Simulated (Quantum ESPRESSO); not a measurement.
# CdH2 (invented, CdI2 type): band edges, effective masses and transport, part 2 of 7

Wanted: the gap, valleys, effective masses and constant-relaxation-time transport of CdH2 (invented, CdI2 type).

Quantum ESPRESSO 7.5; DFT PBE, scalar-relativistic, plane waves, SG15 norm-conserving pseudopotentials.

So far, gap on the ground-state mesh (eV): step 2 (a first look on a coarse mesh) 1.66.

### Step 3. Relaxation

Band edges move by tens of meV for each per cent of volume, so cell and ions are relaxed before anything is read from the bands.

Contents of relax.in:

```
 &control
    calculation='vc-relax',
    prefix='x',
    outdir='./tmp',
    pseudo_dir='./pseudo',
    tprnfor=.true.,
    tstress=.true.,
    forc_conv_thr=2.0d-05,
    etot_conv_thr=1.0d-07,
    nstep=40,
 /
 &system
    ibrav=0,
    nat=3,
    ntyp=2,
    ecutwfc=60.0,
    occupations='fixed',
    nbnd=13,
 /
 &electrons
    conv_thr=1.0d-11,
    mixing_beta=0.7,
    electron_maxstep=100,
 /
 &ions
 /
 &cell
    press_conv_thr=0.1,
 /
ATOMIC_SPECIES
 Cd    112.4140  Cd.upf
 H       1.0080  H.upf
CELL_PARAMETERS angstrom
     3.323400575    0.000000000    0.000000000
    -1.661700287    2.878149325    0.000000000
     0.000000000    0.000000000    5.613550000
ATOMIC_POSITIONS crystal
 Cd     0.000000000   0.000000000   0.000000000
 H      0.333333333   0.666666667   0.241696000
 H      0.666666667   0.333333333   0.758304000
K_POINTS automatic
 9 9 4 0 0 0
```

Started as:

```
$ OMP_NUM_THREADS=1 mpirun -n 4 pw.x -nk 4 -in relax.in > relax.out
```

Output:

```text
[banner, memory and clock lines left out]
Program PWSCF v.7.5

     Message from routine setup:
     using ibrav=0 with symmetry is DISCOURAGED, use correct ibrav instead

     G-vector sticks info

     bravais-lattice index     =            0
     lattice parameter (alat)  =       6.2803  a.u.
     unit-cell volume          =     362.3516 (a.u.)^3
     number of atoms/cell      =            3
     number of atomic types    =            2
     number of electrons       =        22.00
     number of Kohn-Sham states=           13
     kinetic-energy cutoff     =      60.0000  Ry
     charge density cutoff     =     240.0000  Ry
     scf convergence threshold =      1.0E-11
     mixing beta               =       0.7000
     number of iterations used =            8  plain     mixing
     energy convergence thresh.=      1.0E-07
     force convergence thresh. =      2.0E-05
     press convergence thresh. =      1.0E-01
     Exchange-correlation= PBE
                           (   1   4   3   4   0   0   0)
     nstep                     =           40

     celldm(1)=   6.280317  celldm(2)=   0.000000  celldm(3)=   0.000000
     celldm(4)=   0.000000  celldm(5)=   0.000000  celldm(6)=   0.000000

     crystal axes: (cart. coord. in units of alat)
               a(1) = (   1.000000   0.000000   0.000000 )
               a(2) = (  -0.500000   0.866025   0.000000 )
               a(3) = (   0.000000   0.000000   1.689098 )

     reciprocal axes: (cart. coord. in units 2 pi/alat)
               b(1) = (  1.000000  0.577350 -0.000000 )
               b(2) = (  0.000000  1.154701  0.000000 )
               b(3) = (  0.000000 -0.000000  0.592032 )

     PseudoPot. # 1 for Cd read from file:
     ./pseudo/Cd.upf
     Pseudo is Norm-conserving, Zval = 20.0
     Using radial grid of  602 points,  6 beta functions with:
                l(1) =   0
                l(2) =   0
                l(3) =   1
                l(4) =   1
                l(5) =   2
                l(6) =   2

     PseudoPot. # 2 for H  read from file:
     ./pseudo/H.upf
     Pseudo is Norm-conserving, Zval =  1.0
     Using radial grid of  602 points,  2 beta functions with:
                l(1) =   0
                l(2) =   0

     atomic species   valence    mass     pseudopotential
     Cd               20.00   112.41400     Cd( 1.00)
     H                 1.00     1.00800     H ( 1.00)

     12 Sym. Ops., with inversion, found

   Cartesian axes

     site n.     atom                  positions (alat units)
         1        Cd     tau(   1) = (   0.0000000   0.0000000   0.0000000  )
         2        H      tau(   2) = (  -0.0000000   0.5773503   0.4082483  )
         3        H      tau(   3) = (   0.5000000   0.2886751   1.2808499  )

     number of k points=    43
                       cart. coord. in units 2pi/alat
        k(    1) = (   0.0000000   0.0000000   0.0000000), wk =   0.0061728
        k(    2) = (   0.0000000   0.0000000   0.1480080), wk =   0.0123457
        k(    3) = (   0.0000000   0.0000000  -0.2960159), wk =   0.0061728
        k(    4) = (   0.0000000   0.1283001   0.0000000), wk =   0.0370370
        k(    5) = (   0.0000000   0.1283001   0.1480080), wk =   0.0370370
        k(    6) = (   0.0000000   0.1283001  -0.2960159), wk =   0.0370370
        k(    7) = (   0.0000000   0.2566001   0.0000000), wk =   0.0370370
        k(    8) = (   0.0000000   0.2566001   0.1480080), wk =   0.0370370
        k(    9) = (   0.0000000   0.2566001  -0.2960159), wk =   0.0370370
        k(   10) = (   0.0000000   0.3849002   0.0000000), wk =   0.0370370
        k(   11) = (   0.0000000   0.3849002   0.1480080), wk =   0.0370370
        k(   12) = (   0.0000000   0.3849002  -0.2960159), wk =   0.0370370
        k(   13) = (   0.0000000   0.5132002   0.0000000), wk =   0.0370370
        k(   14) = (   0.0000000   0.5132002   0.1480080), wk =   0.0370370
        k(   15) = (   0.0000000   0.5132002  -0.2960159), wk =   0.0370370
        k(   16) = (   0.1111111   0.1924501   0.0000000), wk =   0.0370370
[...]
Dense  grid:    22877 G-vectors     FFT dimensions: (  32,  32,  54)

     Initial potential from superposition of free atoms

     starting charge      21.9613, renormalised to      22.0000
     Starting wfcs are random

     per-process dynamical memory:    22.9 Mb

     Self-consistent Calculation

     iteration #  1     ecut=    60.00 Ry     beta= 0.70
     Davidson diagonalization with overlap
     ethr =  1.00E-02,  avg # of iterations =  9.9

     Threshold (ethr) on eigenvalues was too large:
     Diagonalizing with lowered threshold

     Davidson diagonalization with overlap
     ethr =  8.54E-04,  avg # of iterations =  1.1

     total energy              =    -313.00987531 Ry
     estimated scf accuracy    <       0.18331663 Ry

     iteration #  2     ecut=    60.00 Ry     beta= 0.70
     Davidson diagonalization with overlap
     ethr =  8.33E-04,  avg # of iterations =  2.2

     total energy              =    -313.06062381 Ry
     estimated scf accuracy    <       0.07330078 Ry

     iteration #  3     ecut=    60.00 Ry     beta= 0.70
     Davidson diagonalization with overlap
     ethr =  3.33E-04,  avg # of iterations =  2.0

     total energy              =    -313.07561387 Ry
     estimated scf accuracy    <       0.00044195 Ry

     iteration #  4     ecut=    60.00 Ry     beta= 0.70
     Davidson diagonalization with overlap
     ethr =  2.01E-06,  avg # of iterations =  4.0

     total energy              =    -313.07582306 Ry
     estimated scf accuracy    <       0.00007088 Ry

     iteration #  5     ecut=    60.00 Ry     beta= 0.70
     Davidson diagonalization with overlap
     ethr =  3.22E-07,  avg # of iterations =  2.0

     total energy              =    -313.07583463 Ry
     estimated scf accuracy    <       0.00000309 Ry

     iteration #  6     ecut=    60.00 Ry     beta= 0.70
     Davidson diagonalization with overlap
     ethr =  1.41E-08,  avg # of iterations =  2.0

     total energy              =    -313.07583518 Ry
     estimated scf accuracy    <       0.00000029 Ry

     iteration #  7     ecut=    60.00 Ry     beta= 0.70
     Davidson diagonalization with overlap
     ethr =  1.32E-09,  avg # of iterations =  2.0

     total energy              =    -313.07583524 Ry
     estimated scf accuracy    <          7.3E-09 Ry

     iteration #  8     ecut=    60.00 Ry     beta= 0.70
     Davidson diagonalization with overlap
     ethr =  3.30E-11,  avg # of iterations =  2.0

     total energy              =    -313.07583524 Ry
     estimated scf accuracy    <          1.0E-10 Ry

[...]
k(   38) = (  -0.0000000   0.2690453  -0.1611337), wk =   0.0370370
        k(   39) = (  -0.0000000   0.4035679  -0.1611337), wk =   0.0370370
        k(   40) = (  -0.0000000   0.5380905  -0.1611337), wk =   0.0370370
        k(   41) = (  -0.1165000   0.3363066  -0.1611337), wk =   0.0740741
        k(   42) = (  -0.1165000   0.4708292  -0.1611337), wk =   0.0740741
        k(   43) = (  -0.2330000   0.5380905  -0.1611337), wk =   0.0740741

     Dense  grid:    19027 G-vectors     FFT dimensions: (  30,  30,  50)

     Initial potential from superposition of free atoms

     starting charge      21.9613, renormalised to      22.0000
     Starting wfcs are random

     per-process dynamical memory:    20.1 Mb

     Self-consistent Calculation

[...]
c_bands:  1 eigenvalues not converged
     c_bands:  1 eigenvalues not converged
     c_bands:  1 eigenvalues not converged
[...]
total energy              =    -313.11494455 Ry
[...]
iteration #  4     ecut=    60.00 Ry     beta= 0.70
     Davidson diagonalization with overlap
     ethr =  1.07E-06,  avg # of iterations =  2.6

     total energy              =    -313.11498374 Ry
     estimated scf accuracy    <       0.00001263 Ry

     iteration #  5     ecut=    60.00 Ry     beta= 0.70
     Davidson diagonalization with overlap
     ethr =  5.74E-08,  avg # of iterations =  2.0

     total energy              =    -313.11498639 Ry
     estimated scf accuracy    <       0.00000176 Ry

     iteration #  6     ecut=    60.00 Ry     beta= 0.70
     Davidson diagonalization with overlap
     ethr =  8.01E-09,  avg # of iterations =  2.0

     total energy              =    -313.11498657 Ry
     estimated scf accuracy    <       0.00000007 Ry

     iteration #  7     ecut=    60.00 Ry     beta= 0.70
     Davidson diagonalization with overlap
     ethr =  3.23E-10,  avg # of iterations =  2.0

     total energy              =    -313.11498660 Ry
     estimated scf accuracy    <          2.8E-09 Ry

     iteration #  8     ecut=    60.00 Ry     beta= 0.70
     Davidson diagonalization with overlap
     ethr =  1.29E-11,  avg # of iterations =  2.0

     total energy              =    -313.11498660 Ry
     estimated scf accuracy    <          3.0E-10 Ry

     iteration #  9     ecut=    60.00 Ry     beta= 0.70
     Davidson diagonalization with overlap
     ethr =  1.35E-12,  avg # of iterations =  2.0

     total energy              =    -313.11498660 Ry
     estimated scf accuracy    <          3.8E-11 Ry

     iteration # 10     ecut=    60.00 Ry     beta= 0.70
     Davidson diagonalization with overlap
     ethr =  1.75E-13,  avg # of iterations =  2.0

     total energy              =    -313.11498660 Ry
     estimated scf accuracy    <          6.5E-13 Ry

     iteration # 11     ecut=    60.00 Ry     beta= 0.70
     Davidson diagonalization with overlap
     ethr =  1.00E-13,  avg # of iterations =  1.0

     End of self-consistent calculation

[...]
k =-0.0000-0.0000 0.1611 (  2394 PWs)   bands (ev):

[...]
k = 0.0000 0.0000-0.3223 (  2412 PWs)   bands (ev):

[...]
k =-0.0000 0.1345 0.0000 (  2381 PWs)   bands (ev):

[...]
k =-0.0000 0.1345 0.1611 (  2392 PWs)   bands (ev):

[...]
k =-0.0000 0.2690 0.0000 (  2373 PWs)   bands (ev):

[...]
k =-0.0000 0.2690 0.1611 (  2372 PWs)   bands (ev):

[...]
k =-0.0000 0.4036 0.0000 (  2371 PWs)   bands (ev):

[...]
k =-0.0000 0.4036 0.1611 (  2376 PWs)   bands (ev):

[...]
k =-0.0000 0.5381 0.0000 (  2362 PWs)   bands (ev):

[...]
k =-0.0000 0.5381 0.1611 (  2375 PWs)   bands (ev):

[...]
k =-0.0000 0.5381-0.3223 (  2374 PWs)   bands (ev):

[...]
k = 0.1165 0.2018-0.3223 (  2380 PWs)   bands (ev):

[...]
k = 0.1165 0.3363-0.3223 (  2380 PWs)   bands (ev):

[...]
k = 0.1165 0.4708-0.3223 (  2372 PWs)   bands (ev):

[...]
k = 0.1165 0.6054 0.0000 (  2372 PWs)   bands (ev):

[...]
k = 0.1165 0.6054 0.1611 (  2374 PWs)   bands (ev):

[...]
k = 0.1165 0.6054-0.3223 (  2382 PWs)   bands (ev):

[...]
k = 0.2330 0.4036 0.0000 (  2377 PWs)   bands (ev):

[...]
k = 0.2330 0.4036 0.1611 (  2380 PWs)   bands (ev):

[...]
k = 0.2330 0.4036-0.3223 (  2376 PWs)   bands (ev):

[...]
k = 0.2330 0.5381 0.0000 (  2369 PWs)   bands (ev):

[...]
k = 0.2330 0.5381 0.1611 (  2371 PWs)   bands (ev):

[...]
k = 0.2330 0.5381-0.3223 (  2358 PWs)   bands (ev):

[...]
k = 0.3495 0.6054 0.0000 (  2400 PWs)   bands (ev):

[...]
k = 0.3495 0.6054 0.1611 (  2358 PWs)   bands (ev):

[...]
k = 0.3495 0.6054-0.3223 (  2358 PWs)   bands (ev):

   -96.3772 -57.4329 -57.4329 -57.4120  -2.7408  -2.7408  -2.2896  -2.2896
    -1.9952   4.1568   4.1568   7.1741  11.0444

          k =-0.0000 0.1345-0.1611 (  2392 PWs)   bands (ev):

   -96.3787 -57.4189 -57.4169 -57.4145  -3.0671  -2.5405  -2.3967  -2.0909
    -1.9867  -1.2896   2.7745  11.0661  14.0488

          k =-0.0000 0.2690-0.1611 (  2372 PWs)   bands (ev):

   -96.3783 -57.4259 -57.4187 -57.4138  -2.9390  -2.4850  -2.2950  -2.1888
    -2.0191  -0.8404   3.6731  11.1987  11.9925

          k =-0.0000 0.4036-0.1611 (  2376 PWs)   bands (ev):

   -96.3778 -57.4339 -57.4208 -57.4129  -3.1637  -2.5176  -2.1278  -2.0677
    -1.9274   0.1663   4.6888   9.1239  11.3205

          k =-0.0000 0.5381-0.1611 (  2375 PWs)   bands (ev):

   -96.3775 -57.4390 -57.4222 -57.4124  -3.3281  -2.6127  -2.0902  -1.9760
    -1.7571   1.5048   4.6680   8.3393   9.9461

          k =-0.1165 0.3363-0.1611 (  2383 PWs)   bands (ev):

   -96.3779 -57.4305 -57.4209 -57.4132  -2.9532  -2.5001  -2.3709  -2.0878
    -1.9843  -0.1844   4.3653  10.3808  11.2834

          k =-0.1165 0.4708-0.1611 (  2368 PWs)   bands (ev):

   -96.3775 -57.4365 -57.4232 -57.4125  -3.1722  -2.5433  -2.1890  -2.0851
    -1.8741   1.1379   4.9925   8.4696  10.4744

          k =-0.2330 0.5381-0.1611 (  2371 PWs)   bands (ev):

   -96.3773 -57.4363 -57.4278 -57.4121  -3.0074  -2.4713  -2.4229  -2.1428
    -1.9528   2.6061   4.8775   7.7912  10.2335

     highest occupied, lowest unoccupied level (ev):     5.2578    6.8923

!    total energy              =    -313.11498660 Ry
     estimated scf accuracy    <          3.3E-14 Ry

     The total energy is the sum of the following terms:
     one-electron contribution =    -259.34939701 Ry
     hartree contribution      =     128.38822198 Ry
     xc contribution           =     -29.07243607 Ry
     ewald contribution        =    -153.08137550 Ry

     convergence has been achieved in  11 iterations

     Forces acting on atoms (cartesian axes, Ry/au):

     atom    1 type  1   force =     0.00000000    0.00000000    0.00000000
     atom    2 type  2   force =     0.00000000   -0.00000000   -0.00000871
     atom    3 type  2   force =     0.00000000    0.00000000    0.00000871

     Total force =     0.000012     Total SCF correction =     0.000000

     Computing stress (Cartesian axis) and pressure

          total   stress  (Ry/bohr**3)                   (kbar)     P=       -0.72
  -0.00000444   0.00000000   0.00000000           -0.65        0.00        0.00
   0.00000000  -0.00000444   0.00000000            0.00       -0.65        0.00
   0.00000000   0.00000000  -0.00000591            0.00        0.00       -0.87

     XML data file, charge density, pseudopotentials, collected wavefunctions
```

Run time: 1.8 min. Hardware: 4 MPI ranks of Arm Neoverse V1, shared host; peak memory 0.08 GiB; 7 min of CPU time.

Relaxation path (22 of 29):

```
step  energy less that of the first step (eV)  largest force (eV/Å)  volume (Å³)
   1                                   0.0000                1.0549        53.69
   2                                  -0.1434                0.9552        51.57
   4                                  -0.4795                0.4247        44.33
   5                                  -0.5084                0.1188        41.73
   6                                  -0.5145                0.1461        42.14
   8                                  -0.5330                0.0998        42.75
   9                                  -0.5372                0.0330        42.82
  10                                  -0.5373                0.0170        42.74
  12                                  -0.5374                0.0082        42.68
  13                                  -0.5374                0.0075        42.69
  14                                  -0.5374                0.0068        42.69
  16                                  -0.5374                0.0052        42.73
  17                                  -0.5375                0.0042        42.77
  18                                  -0.5375                0.0029        42.83
  20                                  -0.5378                0.0006        43.08
  21                                  -0.5379                0.0031        43.31
  22                                  -0.5381                0.0059        43.66
  24                                  -0.5383                0.0083        44.64
  25                                  -0.5384                0.0054        44.84
  26                                  -0.5384                0.0014        44.95
  28                                  -0.5384                0.0001        44.86
  29                                  -0.5327                0.0002        44.86
```

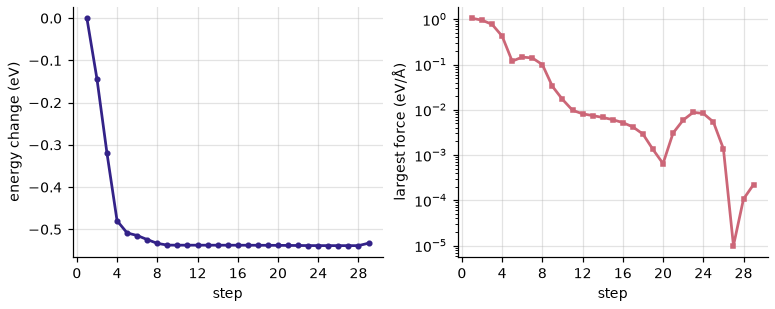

Energy and largest force along the relaxation.

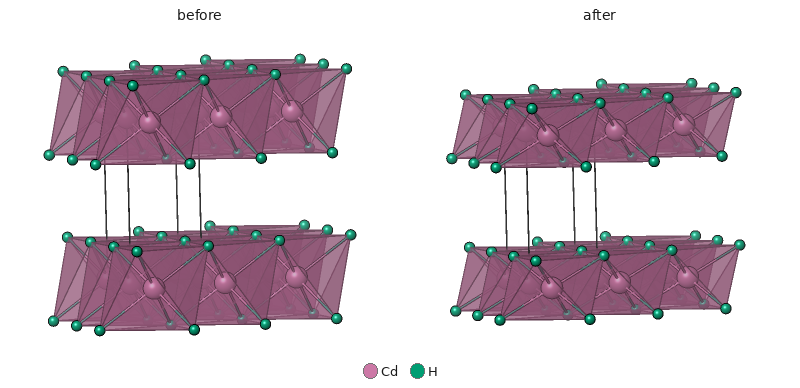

Before and after, at one scale.

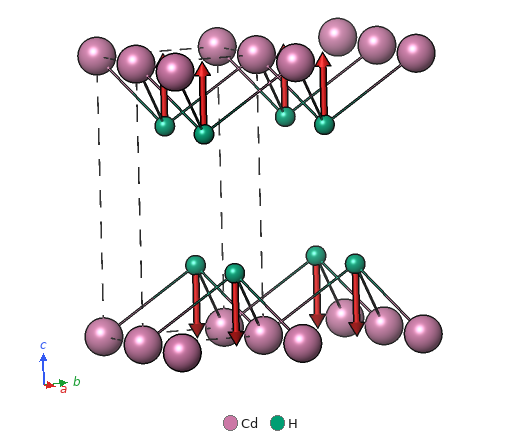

Displacements in the relaxation, exaggerated, measured against the changing cell; the longest in the cell stands for 0.23 Å. Bonds to atoms that aren't drawn are left out. 2×2×1 cells are drawn. Some periodic images of atoms are drawn too.

```
conventional cell, symmetrised  before  after   change
                         a (Å)   3.323  3.170   -4.6 %
                         b (Å)   3.323  3.170   -4.6 %
                         c (Å)   5.614  5.156   -8.1 %
              volume (Å³/atom)   17.90  14.95  -16.4 %
```

The atoms that moved most (Å, as changes of fractional coordinates times the final cell):

```
atom     dx     dy      dz  length
  H2  0.000  0.000  -0.227   0.227
  H3  0.000  0.000   0.227   0.227
```

Final coordinates:

```xyz
3
Lattice="3.1697 0.0000 0.0000 -1.5848 2.7450 0.0000 0.0000 0.0000 5.1563" Properties=species:S:1:pos:R:3 pbc="T T T"
Cd    0.0000    0.0000    0.0000
H     0.0000    1.8300    1.0193
H     1.5848    0.9150    4.1370
```

This step gave:

- free energy: -4260.1464 eV
- energy per atom: -1420.0488 eV
- volume per atom: 14.95 Å³
- pressure: -0.07233 GPa
- gap on the ground-state mesh: 1.635 eV

The relaxation ends with a largest force of 2.2e-4 eV/Å.

(Part 2 of 7 ends here.)

[Launcher and loader lines and one remark on files are left out of these logs.]

[Logs are printed without paths, hosts, clocks, repeated set-up lines and the standing remarks that a program may print on its own settings, such as how far it seeks lower states.]

[Hosts, paths, dates, database ids (printed as entryN), source tags and the programs' standing remarks are cut or masked in the printed files.]
